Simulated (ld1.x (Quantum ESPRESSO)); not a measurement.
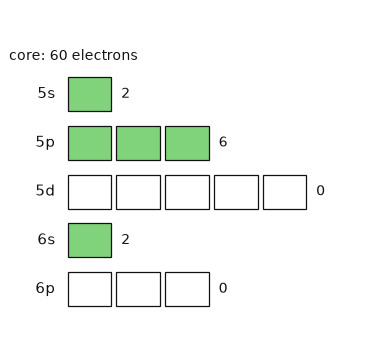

The valence shells of the reference configuration: a box for each of the 2l + 1 orbitals, shaded by the share of the shell that is filled, with the electron count at the right.

Yb: pseudopotential generation (part 1 of 2)

- system: ytterbium (Yb, Z = 70), core [Kr] 4d10 4f14, reference valence 5s2 5p6 5d0 6s2 6p0, valence charge 10.
- method: RRKJ potential, LDA (PZ), fully relativistic, made with ld1.x (Quantum ESPRESSO) 7.5

The input:
```
 &input
   title='Yb', zed=70., rel=2, dft='PZ', iswitch=3,
   config='[Xe] 4f14 5d0 5f-2 6s2 6p0', rel_dist='average',
   nld=7, rlderiv=4.05, eminld=-6.0, emaxld=5.0, deld=0.02
 /
 &inputp
   pseudotype=2, tm=.false., lloc=-1, rcloc=2.50,
   nlcc=.true., new_core_ps=.true., rcore=1.85,
   file_pseudopw='Yb.UPF', file_wfcaegen='ae.wfc', file_wfcncgen='nc.wfc', file_beta='beta', file_chi='chi'
 /
4
5S  1  0   2.00   0.00  1.95  1.95  0.0
5P  2  1   6.00   0.00  2.25  2.25  0.0
5D  3  2   0.00   0.00  3.75  3.75  0.0
5F  4  3  -2.00   0.05  3.00  3.00  0.0
 &test
   configts(1)='5s2 5p6 5d0 6s2 6p0'
 /
```

Input of the test run:
```
 &input
   title='Yb', zed=70., rel=2, dft='PZ', iswitch=2,
   config='[Xe] 4f14 5d0 5f-2 6s2 6p0', rel_dist='average'
 /
 &test
   file_pseudo='Yb.UPF', nconf=8,
   configts(1)='5s2 5p6 5d0 6s2 6p0',
   configts(2)='5s2 5p6 5d0 6s1 6p0',
   configts(3)='5s2 5p6 5d0 6s0 6p0',
   configts(4)='5s2 5p6 5d0 6s1.5 6p0',
   configts(5)='5s2 5p6 5d1 6s1 6p0',
   configts(6)='5s1 5p6 5d0 6s2 6p0',
   configts(7)='5s2 5p5 5d0 6s2 6p0',
   configts(8)='5s2 5p6 5d0.5 6s1.5 6p0'
 /
```

Hardware: 1 CPU thread, shared host.

Launched with:
```bash
ld1.x < Yb.in > Yb.out
```

Output:
```
     Program LD1 v.7.5
 state nlj           4           3   2.5000000000000000       not converged
 state nlj           4           3   3.5000000000000000       not converged
 state nlj           4           3   2.5000000000000000       not converged
 state nlj           4           3   3.5000000000000000       not converged
 state nlj           5           2   1.5000000000000000       not converged
 state nlj           5           2   2.5000000000000000       not converged
 state nlj           6           0  0.50000000000000000       not converged
 state nlj           6           1  0.50000000000000000       not converged
 state nlj           6           1   1.5000000000000000       not converged
 classical turning point too close to mesh           5           2           2
 classical turning point too close to mesh           5           2          -3
 classical turning point too close to mesh           4           3           3
 classical turning point too close to mesh           4           3          -4
     --------------------------- All-electron run ----------------------------

     Yb
     dirac relativistic calculation

     atomic number is 70.00
     dft =PZ   lsd =0 sic =0 latt =0  beta=0.20 tr2=1.0E-14
     Exchange-correlation= PZ
                           (   1   1   0   0   0   0   0)
     mesh =1269 r(mesh) =  99.63413 a.u. xmin = -7.00 dx = 0.01250
     1 Ry =  13.60569312 eV, c = 137.03599908

     n l j   nl                  e(Ry)          e(Ha)          e(eV)
     Spin orbit split results
     1 0 0.5 1S 1( 2.00)     -4491.8693     -2245.9347    -61114.9959
     2 0 0.5 2S 1( 2.00)      -760.6629      -380.3314    -10349.3459
     2 1 0.5 2P 1( 2.00)      -725.7339      -362.8669     -9874.1125
     2 1 1.5 2P 1( 4.00)      -648.8589      -324.4295     -8828.1752
     3 0 0.5 3S 1( 2.00)      -171.4068       -85.7034     -2332.1086
     3 1 0.5 3P 1( 2.00)      -155.9711       -77.9856     -2122.0953
     3 1 1.5 3P 1( 4.00)      -139.6593       -69.8296     -1900.1612
     4 0 0.5 4S 1( 2.00)       -33.6772       -16.8386      -458.2017
     4 1 0.5 4P 1( 2.00)       -27.4348       -13.7174      -373.2699
     4 1 1.5 4P 1( 4.00)       -23.7263       -11.8631      -322.8124
     3 2 1.5 3D 1( 4.00)      -113.3155       -56.6577     -1541.7357
     3 2 2.5 3D 1( 6.00)      -109.7486       -54.8743     -1493.2064
     5 0 0.5 5S 1( 2.00)        -4.0418        -2.0209       -54.9920
     5 1 0.5 5P 1( 2.00)        -2.3516        -1.1758       -31.9946
     5 1 1.5 5P 1( 4.00)        -1.9000        -0.9500       -25.8514
     4 2 1.5 4D 1( 4.00)       -13.4464        -6.7232      -182.9471
     4 2 2.5 4D 1( 6.00)       -12.7713        -6.3856      -173.7617
     4 3 2.5 4F 1( 6.00)        -0.2931        -0.1465        -3.9874
     4 3 3.5 4F 1( 8.00)        -0.1961        -0.0980        -2.6679
     5 2 1.5 5D 1( 0.00)        -0.0705        -0.0352        -0.9587
     5 2 2.5 5D 1( 0.00)        -0.0563        -0.0281        -0.7656
     6 0 0.5 6S 1( 2.00)        -0.3004        -0.1502        -4.0877
     6 1 0.5 6P 1( 0.00)        -0.0997        -0.0498        -1.3562
     6 1 1.5 6P 1( 0.00)        -0.0797        -0.0399        -1.0847
     Averaged results
     1 0     1S 1( 2.00)     -4491.8693     -2245.9347    -61114.9959
     2 0     2S 1( 2.00)      -760.6629      -380.3314    -10349.3459
     2 1     2P 1( 6.00)      -674.4839      -337.2420     -9176.8210
     3 0     3S 1( 2.00)      -171.4068       -85.7034     -2332.1086
     3 1     3P 1( 6.00)      -145.0966       -72.5483     -1974.1393
     4 0     4S 1( 2.00)       -33.6772       -16.8386      -458.2017
     4 1     4P 1( 6.00)       -24.9625       -12.4812      -339.6315
     3 2     3D 1(10.00)      -111.1754       -55.5877     -1512.6181
     5 0     5S 1( 2.00)        -4.0418        -2.0209       -54.9920
     5 1     5P 1( 6.00)        -2.0506        -1.0253       -27.8992
     4 2     4D 1(10.00)       -13.0413        -6.5206      -177.4359
     4 3     4F 1(14.00)        -0.2377        -0.1188        -3.2334
     5 2     5D 1( 0.00)        -0.0619        -0.0310        -0.8429
     5 3     5F 1( 0.00)        -0.1717        -0.0858        -2.3358
     6 0     6S 1( 2.00)        -0.3004        -0.1502        -4.0877
     6 1     6P 1( 0.00)        -0.0864        -0.0432        -1.1752

     final scf error:  2.1E-15 reached in  37 iterations

     Etot =  -28134.617912 Ry,  -14067.308956 Ha, -382790.977444 eV

     Ekin =   31254.879109 Ry,   15627.439555 Ha,  425244.293759 eV
     Encl =  -69890.441503 Ry,  -34945.220752 Ha, -950907.899321 eV
     Eh   =   11072.771515 Ry,    5536.385758 Ha,  150652.731255 eV
     Exc  =    -571.827033 Ry,    -285.913517 Ha,   -7780.103136 eV

     normalization and overlap integrals

     s(1S/1S) =  1.000000  <r> =   0.0197  <r2> =    0.0005  r(max) =   0.0125
     s(2S/2S) =  1.000000  <r> =   0.0828  <r2> =    0.0082  r(max) =   0.0708
     s(2P/2P) =  1.000000  <r> =   0.0687  <r2> =    0.0059  r(max) =   0.0531
     s(2P/2P) =  1.000000  <r> =   0.0762  <r2> =    0.0071  r(max) =   0.0594
     s(3S/3S) =  1.000000  <r> =   0.2165  <r2> =    0.0537  r(max) =   0.1997
     s(3P/3P) =  1.000000  <r> =   0.2062  <r2> =    0.0495  r(max) =   0.1876
     s(3P/3P) =  1.000000  <r> =   0.2203  <r2> =    0.0563  r(max) =   0.1997
     s(4S/4S) =  1.000000  <r> =   0.4880  <r2> =    0.2693  r(max) =   0.4557
     s(4P/4P) =  1.000000  <r> =   0.4957  <r2> =    0.2801  r(max) =   0.4557
     s(4P/4P) =  1.000000  <r> =   0.5284  <r2> =    0.3180  r(max) =   0.4851
     s(3D/3D) =  1.000000  <r> =   0.1936  <r2> =    0.0440  r(max) =   0.1575
     s(3D/3D) =  1.000000  <r> =   0.1979  <r2> =    0.0459  r(max) =   0.1615
     s(5S/5S) =  1.000000  <r> =   1.2086  <r2> =    1.6491  r(max) =   1.0661
     s(5P/5P) =  1.000000  <r> =   1.3689  <r2> =    2.1415  r(max) =   1.1636
     s(5P/5P) =  1.000000  <r> =   1.4912  <r2> =    2.5468  r(max) =   1.2542
     s(4D/4D) =  1.000000  <r> =   0.5536  <r2> =    0.3564  r(max) =   0.4851
     s(4D/4D) =  1.000000  <r> =   0.5652  <r2> =    0.3714  r(max) =   0.4973
     s(4F/4F) =  1.000000  <r> =   0.7778  <r2> =    0.8476  r(max) =   0.4790
     s(4F/4F) =  1.000000  <r> =   0.8039  <r2> =    0.9267  r(max) =   0.4851
     s(5D/5D) =  1.000000  <r> =   3.5367  <r2> =   16.5099  r(max) =   2.0678
     s(5D/5D) =  1.000000  <r> =   3.8012  <r2> =   19.1358  r(max) =   2.1739
     s(6S/6S) =  1.000000  <r> =   3.8702  <r2> =   17.1317  r(max) =   3.2027
     s(6P/6P) =  1.000000  <r> =   5.3881  <r2> =   33.6866  r(max) =   4.3776
     s(6P/6P) =  1.000000  <r> =   5.8572  <r2> =   39.7921  r(max) =   4.7779

     ------------------------ End of All-electron run ------------------------

     --------------------- Generating NC pseudopotential ---------------------

      Generating local potential from pseudized AE potential:
      Matching radius rcloc =   2.5000

      Local pseudo, rcloc= 2.526 Estimated cut-off energy=     3.87 Ry

      Computing core charge for nlcc:

       r > 1.87 : true rho core
      Core charge pseudized with two Bessel functions
      Integrated core pseudo-charge :   6.01

     Fully relativistic calculation: |psi|^2

     Wfc 5S LC norm =  0.99967486 SC norm =  0.00032514 missing  0.00000000

     Wfc 5P LC norm =  0.99974782 SC norm =  0.00025218 missing  0.00000000

     Wfc 5P LC norm =  0.99978678 SC norm =  0.00021321 missing  0.00000001

     Wfc 5D LC norm =  0.99995552 SC norm =  0.00004445 missing  0.00000004

     Wfc 5D LC norm =  0.99996138 SC norm =  0.00003678 missing  0.00000184

      Wfc   5S  rcut= 1.967  Estimated cut-off energy=       34.89 Ry
      This function has    0 nodes for 0 < r <    1.967

      Wfc   5P  rcut= 2.229  Estimated cut-off energy=       37.12 Ry
      This function has    0 nodes for 0 < r <    2.229

      Wfc   5P  rcut= 2.229  Estimated cut-off energy=       36.82 Ry
      This function has    0 nodes for 0 < r <    2.229

      Wfc   5D  rcut= 3.768  Estimated cut-off energy=       16.38 Ry
      This function has    0 nodes for 0 < r <    3.768

      Wfc   5D  rcut= 3.768  Estimated cut-off energy=       16.35 Ry
      This function has    0 nodes for 0 < r <    3.768

      Wfc   5F  rcut= 3.009  Estimated cut-off energy=       30.72 Ry
      This function has    0 nodes for 0 < r <    3.009

      Wfc   5F  rcut= 3.009  Estimated cut-off energy=       30.64 Ry
      This function has    0 nodes for 0 < r <    3.009

     ------------------- End of pseudopotential generation -------------------

 state nlj           4           3   2.5000000000000000       not converged
 state nlj           4           3   3.5000000000000000       not converged
 state nlj           4           3   2.5000000000000000       not converged
 state nlj           4           3   3.5000000000000000       not converged
 state nlj           5           2   1.5000000000000000       not converged
 state nlj           5           2   2.5000000000000000       not converged
 state nlj           6           0  0.50000000000000000       not converged
 state nlj           6           1  0.50000000000000000       not converged
 state nlj           6           1   1.5000000000000000       not converged
 classical turning point too close to mesh           5           2           2
 classical turning point too close to mesh           5           2          -3
 classical turning point too close to mesh           4           3           3
 classical turning point too close to mesh           4           3          -4
     --------------------------- All-electron run ----------------------------

     Yb
     dirac relativistic calculation

     atomic number is 70.00
     dft =PZ   lsd =0 sic =0 latt =0  beta=0.20 tr2=1.0E-14
     Exchange-correlation= PZ
                           (   1   1   0   0   0   0   0)
     mesh =1269 r(mesh) =  99.63413 a.u. xmin = -7.00 dx = 0.01250
     1 Ry =  13.60569312 eV, c = 137.03599908

     n l j   nl                  e(Ry)          e(Ha)          e(eV)
     Spin orbit split results
     1 0 0.5 1S 1( 2.00)     -4491.8693     -2245.9347    -61114.9959
     2 0 0.5 2S 1( 2.00)      -760.6629      -380.3314    -10349.3459
     2 1 0.5 2P 1( 2.00)      -725.7339      -362.8669     -9874.1125
     2 1 1.5 2P 1( 4.00)      -648.8589      -324.4295     -8828.1752
     3 0 0.5 3S 1( 2.00)      -171.4068       -85.7034     -2332.1086
     3 1 0.5 3P 1( 2.00)      -155.9711       -77.9856     -2122.0953
     3 1 1.5 3P 1( 4.00)      -139.6593       -69.8296     -1900.1612
     4 0 0.5 4S 1( 2.00)       -33.6772       -16.8386      -458.2017
     4 1 0.5 4P 1( 2.00)       -27.4348       -13.7174      -373.2699
     4 1 1.5 4P 1( 4.00)       -23.7263       -11.8631      -322.8124
     3 2 1.5 3D 1( 4.00)      -113.3155       -56.6577     -1541.7357
     3 2 2.5 3D 1( 6.00)      -109.7486       -54.8743     -1493.2064
     5 0 0.5 5S 1( 2.00)        -4.0418        -2.0209       -54.9920
     5 1 0.5 5P 1( 2.00)        -2.3516        -1.1758       -31.9946
     5 1 1.5 5P 1( 4.00)        -1.9000        -0.9500       -25.8514
     4 2 1.5 4D 1( 4.00)       -13.4464        -6.7232      -182.9471
     4 2 2.5 4D 1( 6.00)       -12.7713        -6.3856      -173.7617
     4 3 2.5 4F 1( 6.00)        -0.2931        -0.1465        -3.9874
     4 3 3.5 4F 1( 8.00)        -0.1961        -0.0980        -2.6679
     5 2 1.5 5D 1( 0.00)        -0.0705        -0.0352        -0.9587
     5 2 2.5 5D 1( 0.00)        -0.0563        -0.0281        -0.7656
     6 0 0.5 6S 1( 2.00)        -0.3004        -0.1502        -4.0877
     6 1 0.5 6P 1( 0.00)        -0.0997        -0.0498        -1.3562
     6 1 1.5 6P 1( 0.00)        -0.0797        -0.0399        -1.0847
     Averaged results
     1 0     1S 1( 2.00)     -4491.8693     -2245.9347    -61114.9959
     2 0     2S 1( 2.00)      -760.6629      -380.3314    -10349.3459
     2 1     2P 1( 6.00)      -674.4839      -337.2420     -9176.8210
     3 0     3S 1( 2.00)      -171.4068       -85.7034     -2332.1086
     3 1     3P 1( 6.00)      -145.0966       -72.5483     -1974.1393
     4 0     4S 1( 2.00)       -33.6772       -16.8386      -458.2017
     4 1     4P 1( 6.00)       -24.9625       -12.4812      -339.6315
     3 2     3D 1(10.00)      -111.1754       -55.5877     -1512.6181
     5 0     5S 1( 2.00)        -4.0418        -2.0209       -54.9920
     5 1     5P 1( 6.00)        -2.0506        -1.0253       -27.8992
     4 2     4D 1(10.00)       -13.0413        -6.5206      -177.4359
     4 3     4F 1(14.00)        -0.2377        -0.1188        -3.2334
     5 2     5D 1( 0.00)        -0.0619        -0.0310        -0.8429
     5 3     5F 1( 0.00)        -0.1717        -0.0858        -2.3358
     6 0     6S 1( 2.00)        -0.3004        -0.1502        -4.0877
     6 1     6P 1( 0.00)        -0.0864        -0.0432        -1.1752

     final scf error:  2.1E-15 reached in  37 iterations

     Etot =  -28134.617912 Ry,  -14067.308956 Ha, -382790.977444 eV

     Ekin =   31254.879109 Ry,   15627.439555 Ha,  425244.293759 eV
     Encl =  -69890.441503 Ry,  -34945.220752 Ha, -950907.899321 eV
     Eh   =   11072.771515 Ry,    5536.385758 Ha,  150652.731255 eV
     Exc  =    -571.827033 Ry,    -285.913517 Ha,   -7780.103136 eV

     normalization and overlap integrals

     s(1S/1S) =  1.000000  <r> =   0.0197  <r2> =    0.0005  r(max) =   0.0125
     s(2S/2S) =  1.000000  <r> =   0.0828  <r2> =    0.0082  r(max) =   0.0708
     s(2P/2P) =  1.000000  <r> =   0.0687  <r2> =    0.0059  r(max) =   0.0531
     s(2P/2P) =  1.000000  <r> =   0.0762  <r2> =    0.0071  r(max) =   0.0594
     s(3S/3S) =  1.000000  <r> =   0.2165  <r2> =    0.0537  r(max) =   0.1997
     s(3P/3P) =  1.000000  <r> =   0.2062  <r2> =    0.0495  r(max) =   0.1876
     s(3P/3P) =  1.000000  <r> =   0.2203  <r2> =    0.0563  r(max) =   0.1997
     s(4S/4S) =  1.000000  <r> =   0.4880  <r2> =    0.2693  r(max) =   0.4557
     s(4P/4P) =  1.000000  <r> =   0.4957  <r2> =    0.2801  r(max) =   0.4557
     s(4P/4P) =  1.000000  <r> =   0.5284  <r2> =    0.3180  r(max) =   0.4851
     s(3D/3D) =  1.000000  <r> =   0.1936  <r2> =    0.0440  r(max) =   0.1575
     s(3D/3D) =  1.000000  <r> =   0.1979  <r2> =    0.0459  r(max) =   0.1615
     s(5S/5S) =  1.000000  <r> =   1.2086  <r2> =    1.6491  r(max) =   1.0661
     s(5P/5P) =  1.000000  <r> =   1.3689  <r2> =    2.1415  r(max) =   1.1636
     s(5P/5P) =  1.000000  <r> =   1.4912  <r2> =    2.5468  r(max) =   1.2542
     s(4D/4D) =  1.000000  <r> =   0.5536  <r2> =    0.3564  r(max) =   0.4851
     s(4D/4D) =  1.000000  <r> =   0.5652  <r2> =    0.3714  r(max) =   0.4973
     s(4F/4F) =  1.000000  <r> =   0.7778  <r2> =    0.8476  r(max) =   0.4790
     s(4F/4F) =  1.000000  <r> =   0.8039  <r2> =    0.9267  r(max) =   0.4851
     s(5D/5D) =  1.000000  <r> =   3.5367  <r2> =   16.5099  r(max) =   2.0678
     s(5D/5D) =  1.000000  <r> =   3.8012  <r2> =   19.1358  r(max) =   2.1739
     s(6S/6S) =  1.000000  <r> =   3.8702  <r2> =   17.1317  r(max) =   3.2027
     s(6P/6P) =  1.000000  <r> =   5.3881  <r2> =   33.6866  r(max) =   4.3776
     s(6P/6P) =  1.000000  <r> =   5.8572  <r2> =   39.7921  r(max) =   4.7779

     ------------------------ End of All-electron run ------------------------

     Computing logarithmic derivative in   4.03608
     Message from routine compute phi:
     negative determinant

      ld=  -0.175740 f2ae  0.091234 faenor  0.555855
     Computing logarithmic derivative in   4.03608
     Computing the partial wave expansion
     R is outside the sphere for l=    0 j= 0.50
     R is outside the sphere for l=    1 j= 0.50
     R is outside the sphere for l=    1 j= 1.50
     R is outside the sphere for l=    2 j= 1.50
     R is outside the sphere for l=    2 j= 2.50
     R is outside the sphere for l=    3 j= 2.50
     R is outside the sphere for l=    3 j= 3.50

     ---------------------- Testing the pseudopotential ----------------------

     Yb
     dirac relativistic calculation

     atomic number is 70.00   valence charge is 10.00
     dft =PZ   lsd =0 sic =0 latt =0  beta=0.20 tr2=1.0E-14
     mesh =1269 r(mesh) =  99.63413 xmin = -7.00 dx = 0.01250

     n l  j  nl             e AE (Ry)       e PS (Ry)    De AE-PS (Ry)
     1 0 0.5 5S   1( 2.00)       -4.04184       -4.04184       -0.00000
     2 1 0.5 5P   1( 2.00)       -2.35156       -2.35156       -0.00000
     2 1 1.5 5P   1( 4.00)       -1.90004       -1.90004       -0.00000
     3 2 1.5 5D   1( 0.00)       -0.07047       -0.07047       -0.00000
     3 2 2.5 5D   1( 0.00)       -0.05627       -0.05627        0.00000
     2 0 0.5 6S   1( 2.00)       -0.30044       -0.34566        0.04522  !
     3 1 0.5 6P   1( 0.00)       -0.09968       -0.09815       -0.00153
     3 1 1.5 6P   1( 0.00)       -0.07972       -0.07963       -0.00010

     eps = 2.3E-15  iter =  9

     Etot =  -28134.617912 Ry,  -14067.308956 Ha, -382790.977444 eV
     Etotps =   -77.357083 Ry,     -38.678542 Ha,   -1052.496735 eV

     Ekin =      20.870507 Ry,      10.435254 Ha,     283.957719 eV
     Encl =    -125.446303 Ry,     -62.723152 Ha,   -1706.783906 eV
     Ehrt =      53.699014 Ry,      26.849507 Ha,     730.612308 eV
     Ecxc =     -16.147522 Ry,      -8.073761 Ha,    -219.698230 eV
     (Ecc =      -4.271451 Ry,      -2.135726 Ha,     -58.116052 eV)
     Epseu=     -10.332779 Ry,      -5.166390 Ha,    -140.584626 eV

     ---------------------- End of pseudopotential test ----------------------
```

Output of the test run (extracts):
```
     ---------------------- Testing the pseudopotential ----------------------

     Yb
     dirac relativistic calculation

     atomic number is 70.00   valence charge is 10.00
     dft =PZ   lsd =0 sic =0 latt =0  beta=0.20 tr2=1.0E-14
     mesh =1269 r(mesh) =  99.63413 xmin = -7.00 dx = 0.01250

     n l  j  nl             e AE (Ry)       e PS (Ry)    De AE-PS (Ry)
     1 0 0.5 5S   1( 2.00)       -4.04184       -4.04184       -0.00000
     2 1 0.5 5P   1( 2.00)       -2.35156       -2.35156       -0.00000
     2 1 1.5 5P   1( 4.00)       -1.90004       -1.90004       -0.00000
     3 2 1.5 5D   1( 0.00)       -0.07047       -0.07047       -0.00000
     3 2 2.5 5D   1( 0.00)       -0.05627       -0.05627        0.00000
     2 0 0.5 6S   1( 2.00)       -0.30044       -0.34566        0.04522  !
     3 1 0.5 6P   1( 0.00)       -0.09968       -0.09815       -0.00153
     3 1 1.5 6P   1( 0.00)       -0.07972       -0.07963       -0.00010

     eps = 3.9E-16  iter = 17

     Etot =  -28134.617912 Ry,  -14067.308956 Ha, -382790.977444 eV
     Etotps =   -77.357082 Ry,     -38.678541 Ha,   -1052.496720 eV

     Ekin =      20.870508 Ry,      10.435254 Ha,     283.957732 eV
     Encl =    -125.446303 Ry,     -62.723151 Ha,   -1706.783901 eV
     Ehrt =      53.699014 Ry,      26.849507 Ha,     730.612303 eV
     Ecxc =     -16.147522 Ry,      -8.073761 Ha,    -219.698229 eV
     (Ecc =      -4.271451 Ry,      -2.135726 Ha,     -58.116052 eV)
     Epseu=     -10.332779 Ry,      -5.166390 Ha,    -140.584626 eV

     ---------------------- End of pseudopotential test ----------------------
```

(Continued in part 2.) Outcome of the run: generated, with a ghost state; the pseudo-atom misses its reference levels by up to 0.62 eV (6s, which has no pseudo-wave of its own).

Time and hardware: the calculation behind this needed 3.1 s of wall time on one thread (processor not recorded).
